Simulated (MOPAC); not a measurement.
**PM6-D3 run of BSiH2F3 (SMILES B[Si](F)(F)F)**

Aim: the adiabatic ionisation energy of BSiH2F3 at PM6-D3, from 2 runs. 

The calculation is run with MOPAC 23.2.5.

2 further runs of the same task are left out: 2 set aside as unsound or not needed.

## 1. Starting point

BSiH2F3 has 7 atoms, charge 0, and is taken as a singlet. As SMILES, `B[Si](F)(F)F`. All atoms were displaced at random from a relaxed shape. The run starts from this shape.

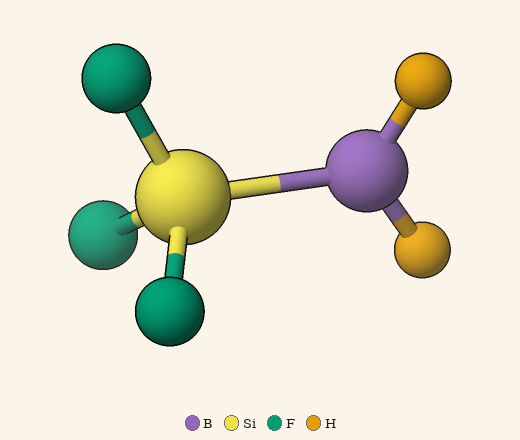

Viewed from a chosen angle; boron purple, silicon yellow, fluorine teal, hydrogen amber.

## 2. A geometry optimisation at PM6-D3

input.mop

```
pm6-d3 cycles=300 disp gradients precise gnorm=0.02 threads=1 aux(precision=6)
PM6-D3 optimise

B      0.230863 +1    -1.170249 +1     0.333832 +1
Si    -0.168550 +1     0.711122 +1    -0.237922 +1
F      1.185455 +1     1.438416 +1    -0.681972 +1
F     -1.165029 +1     0.827490 +1    -1.451286 +1
F     -0.777851 +1     1.555490 +1     0.959272 +1
H      0.855862 +1    -1.366040 +1     1.338214 +1
H     -0.100964 +1    -2.097043 +1    -0.309526 +1
```

The run is started by

```sh
mopac input.mop
```

input.out:

```text
MOPAC v23.2.5
PM6-D3 CALCULATION RESULTS
[...]
 *  GNORM      - EXIT WHEN GRADIENT NORM DROPS BELOW 0.020
[...]
           Empirical Formula: H2 B Si F3  =     7 atoms
      MOLECULAR POINT GROUP   :   C1
[...]
 CYCLE:     1 TIME:   0.004 TIME LEFT:  2.00D  GRAD.:    43.781 HEAT: -226.6064
[...]
 CYCLE:    30 TIME:   0.004 TIME LEFT:  2.00D  GRAD.:     0.018 HEAT: -229.3913
[...]
     SCF FIELD WAS ACHIEVED
[...]
                              SUM =       -229.39133 KCAL/MOL = FINAL HEAT OF FORMATION
          TOTAL ENERGY            =      -1572.39512 EV
          ELECTRONIC ENERGY       =      -3427.49495 EV
          CORE-CORE REPULSION     =       1855.09983 EV
          COSMO AREA              =        110.49 SQUARE ANGSTROMS
          COSMO VOLUME            =         98.21 CUBIC ANGSTROMS
          GRADIENT NORM           =          0.01846          =       0.00698 PER ATOM
          IONIZATION POTENTIAL    =          9.924036 EV
          HOMO LUMO ENERGIES (EV) =         -9.924 -1.144
          NO. OF FILLED LEVELS    =         15
          MOLECULAR WEIGHT        =         97.9065         POINT GROUP:  C1
[...]
                             CARTESIAN COORDINATES
   1    B        0.219496211    -1.076533508     0.304935609
   2   Si       -0.164471068     0.794094351    -0.251551590
   3    F        1.224550779     1.360879116    -0.671727594
   4    F       -1.173189630     0.743398098    -1.440645660
   5    F       -0.786579548     1.487786599     0.998174818
   6    H        0.816951566    -1.239534062     1.315237397
   7    H       -0.142771845    -1.972785091    -0.379541551
           Empirical Formula: H2 B Si F3  =     7 atoms
      MOLECULAR POINT GROUP   :   C1
[...]
              NET ATOMIC CHARGES AND DIPOLE CONTRIBUTIONS
  ATOM NO.   TYPE          CHARGE      No. of ELECS.   s-Pop       p-Pop       d-Pop
    1          B           0.096817        2.9032     1.16933     1.73385
    2         Si           0.645925        3.3541     1.04251     0.86098     1.45059
    3          F          -0.263866        7.2639     1.92691     5.33696
    4          F          -0.264800        7.2648     1.92753     5.33727
    5          F          -0.264437        7.2644     1.92716     5.33728
    6          H           0.024812        0.9752     0.97519
    7          H           0.025550        0.9745     0.97445
 DIPOLE           X         Y         Z       TOTAL
 POINT-CHG.     0.611    -2.987     0.887     3.175
 HYBRID        -0.234     1.304    -0.362     1.374
 SUM            0.377    -1.682     0.526     1.802
[...]
 * JOB ENDED NORMALLY *
[...]
```

It took 0.08 s on 1 thread of Intel Xeon 6975P-C (Granite Rapids), shared host.

Steps, from the record of the run:

```
step  energy from the first frame kept (eV)  largest force (eV/Å)
   0                                 0.0000                1.3190
   2                                -0.0574                0.5314
   4                                -0.0916                0.5447
   6                                -0.1126                0.4592
   8                                -0.1197                0.1473
  10                                -0.1204                0.0282
  12                                -0.1206                0.0160
  14                                -0.1207                0.0099
  16                                -0.1207                0.0102
  18                                -0.1208                0.0079
  20                                -0.1208                0.0035
  22                                -0.1208                0.0021
  24                                -0.1208                0.0011
  26                                -0.1208                0.0010
  28                                -0.1208                0.0006
  29                                -0.1208                0.0005
```

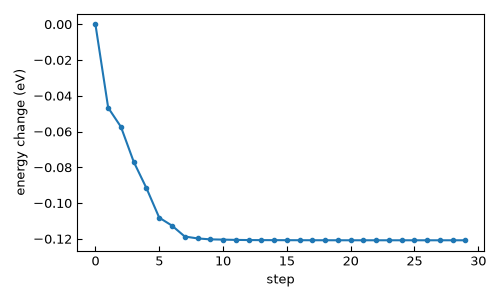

Energy along the run.

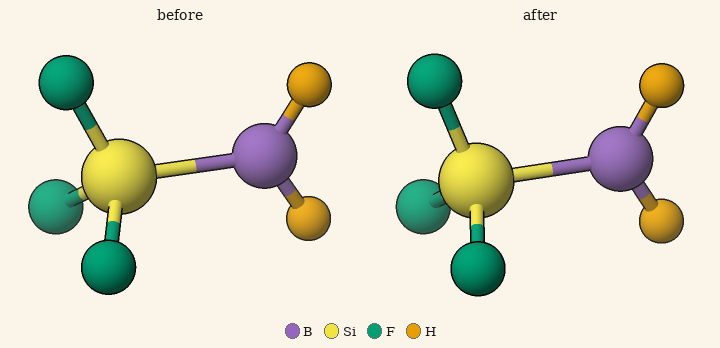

Before and after, at one scale.

After the run. Bond lengths: B1–Si2 1.989 Å, Si2–F3 1.558 Å, Si2–F4 1.560 Å, Si2–F5 1.559 Å, B1–H6 1.185 Å, B1–H7 1.184 Å. Angles: B1–Si2–F3 104.2°, B1–Si2–F4 107.9°, B1–Si2–F5 105.7°, F3–Si2–F4 112.5°, F3–Si2–F5 114.2°, F4–Si2–F5 111.6°, Si2–B1–H6 117.7°, Si2–B1–H7 119.4°, H6–B1–H7 122.9°.

## 3. The doublet cation: a geometry optimisation at PM6-D3

bf3h2si.mop

```
DOUBLET UHF CYCLES=300 CHARGE=1 GNORM=0.05 DISP PM6-D3 AUX(PRECISION=6) THREADS=1
BF3H2Si optimise

B      0.219496 1    -1.076534 1     0.304936 1
Si    -0.164471 1     0.794094 1    -0.251552 1
F      1.224551 1     1.360879 1    -0.671728 1
F     -1.173190 1     0.743398 1    -1.440646 1
F     -0.786580 1     1.487787 1     0.998175 1
H      0.816952 1    -1.239534 1     1.315237 1
H     -0.142772 1    -1.972785 1    -0.379542 1
```

The run is started by

```sh
mopac bf3h2si.mop
```

bf3h2si.out:

```text
MOPAC v23.2.5
PM6-D3 CALCULATION RESULTS
[...]
 *  GNORM      - EXIT WHEN GRADIENT NORM DROPS BELOW 0.050
[...]
           Empirical Formula: H2 B Si F3  =     7 atoms
      MOLECULAR POINT GROUP   :   C1
[...]
 CYCLE:     1 TIME:   0.008 TIME LEFT:  2.00D  GRAD.:   102.771 HEAT: -3.307348
[...]
 CYCLE:    46 TIME:   0.004 TIME LEFT:  2.00D  GRAD.:     0.049 HEAT: -16.90059
[...]
     SCF FIELD WAS ACHIEVED
[...]
                              SUM =        -16.90059 KCAL/MOL = FINAL HEAT OF FORMATION
          TOTAL ENERGY            =      -1563.17703 EV
          ELECTRONIC ENERGY       =      -3413.26930 EV
          CORE-CORE REPULSION     =       1850.09227 EV
          COSMO AREA              =        113.14 SQUARE ANGSTROMS
          COSMO VOLUME            =        102.22 CUBIC ANGSTROMS
          GRADIENT NORM           =          0.04942          =       0.01868 PER ATOM
          IONIZATION POTENTIAL    =         14.432799 EV
          ALPHA SOMO LUMO (EV)    =        -14.433 -6.351
          BETA  SOMO LUMO (EV)    =        -18.783 -8.426
          NO. OF ALPHA ELECTRONS  =         15
          NO. OF BETA  ELECTRONS  =         14
          MOLECULAR WEIGHT        =         97.9065         POINT GROUP:  C1
[...]
                             CARTESIAN COORDINATES
   1    B        0.268671084    -1.224567727     0.351195187
   2   Si       -0.194617415     0.892253043    -0.282092140
   3    F        1.243527004     1.297416986    -0.657450939
   4    F       -1.185316671     0.719572687    -1.444517177
   5    F       -0.780471698     1.463709377     1.020958521
   6    H        0.803314422    -0.955393437     1.366702248
   7    H       -0.187301174    -1.806779631    -0.565384465
           Empirical Formula: H2 B Si F3  =     7 atoms
      MOLECULAR POINT GROUP   :   C1
[...]
              NET ATOMIC CHARGES AND DIPOLE CONTRIBUTIONS
  ATOM NO.   TYPE          CHARGE      No. of ELECS.   s-Pop       p-Pop       d-Pop
    1          B           0.539523        2.4605     1.20830     1.25217
    2         Si           1.012879        2.9871     0.86284     0.77599     1.34829
    3          F          -0.234550        7.2346     1.92587     5.30868
    4          F          -0.226879        7.2269     1.92546     5.30142
    5          F          -0.230795        7.2308     1.92563     5.30516
    6          H           0.069845        0.9302     0.93016
    7          H           0.069978        0.9300     0.93002
 DIPOLE           X         Y         Z       TOTAL
 POINT-CHG.     1.480    -7.316     2.160     7.771
 HYBRID        -0.153     0.839    -0.230     0.883
 SUM            1.327    -6.477     1.929     6.888
[...]
                    (S**2)  =    0.751709
[...]
 * JOB ENDED NORMALLY *
[...]
```

Run time: 0.12 s. Hardware: 1 thread of Intel Xeon 6975P-C (Granite Rapids), shared host.

Steps, from the record of the run:

```
step  energy from the first frame kept (eV)  largest force (eV/Å)
   0                                 0.0000                3.2962
   2                                -0.4289                2.5266
   4                                -0.4974                1.8700
   6                                -0.5523                0.5856
   8                                -0.5698                0.1334
  10                                -0.5815                0.1678
  12                                -0.5865                0.0983
  14                                -0.5887                0.0498
  16                                -0.5890                0.0284
  18                                -0.5891                0.0172
  20                                -0.5893                0.0113
  22                                -0.5894                0.0145
  24                                -0.5894                0.0059
  26                                -0.5893                0.0202
  28                                -0.5894                0.0033
  30                                -0.5893                0.0247
  32                                -0.5894                0.0043
  34                                -0.5895                0.0023
  36                                -0.5895                0.0020
  38                                -0.5895                0.0014
  40                                -0.5895                0.0015
  42                                -0.5895                0.0023
  44                                -0.5895                0.0022
  45                                -0.5895                0.0011
```

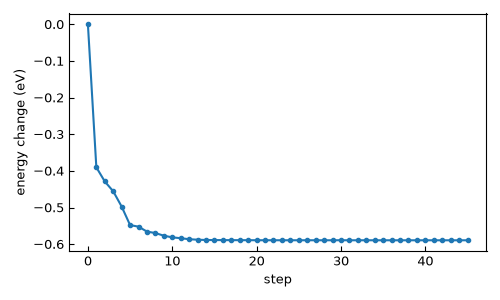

Energy along the run.

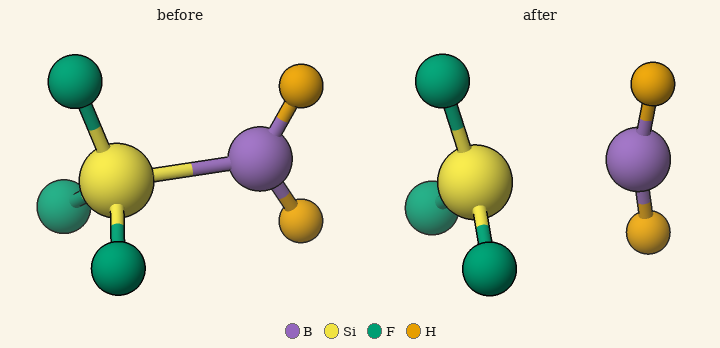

Before and after, at one scale.

After the run. Bond lengths: B1–Si2 2.258 Å, Si2–F3 1.541 Å, Si2–F4 1.537 Å, Si2–F5 1.539 Å, B1–H6 1.179 Å, B1–H7 1.178 Å. Angles: B1–Si2–F3 97.1°, B1–Si2–F4 103.8°, B1–Si2–F5 100.9°, F3–Si2–F4 116.5°, F3–Si2–F5 117.7°, F4–Si2–F5 115.9°, Si2–B1–H6 96.9°, Si2–B1–H7 99.5°, H6–B1–H7 163.5°.

## 4. Summary of results

At PM6-D3:

| quantity | value |
| --- | --- |
| run 1, PM6-D3: total energy at the end | -57.78445 Eh |
| run 1, PM6-D3: dipole moment | 1.80 D |
| run 1, PM6-D3: HOMO energy | -9.92 eV |
| run 1, PM6-D3: LUMO energy | -1.14 eV |
| run 1, PM6-D3: HOMO–LUMO gap | 8.78 eV |
| run 1, PM6-D3: dispersion energy | -4.32 kJ/mol |
| run 1, PM6-D3: heat of formation | -229.4 kcal/mol |
| doublet cation: total energy at the end | -57.44570 Eh |
| doublet cation: HOMO energy (over α and β) | -14.43 eV |
| doublet cation: LUMO energy (over α and β) | -8.43 eV |
| doublet cation: dispersion energy | -4.66 kJ/mol |
| doublet cation: heat of formation | -16.9 kcal/mol |
| doublet cation: ⟨S²⟩ | 0.752 |
| adiabatic ionisation energy (to the doublet cation, no zero-point term) | 9.214 eV |

The adiabatic ionisation energy (to the doublet cation, no zero-point term) is 9.21 eV (889 kJ/mol). The optimisation (run 1, PM6-D3) took 29 steps and changed the energy by -0.121 eV. The optimisation (doublet cation) took 45 steps and changed the energy by -0.589 eV.
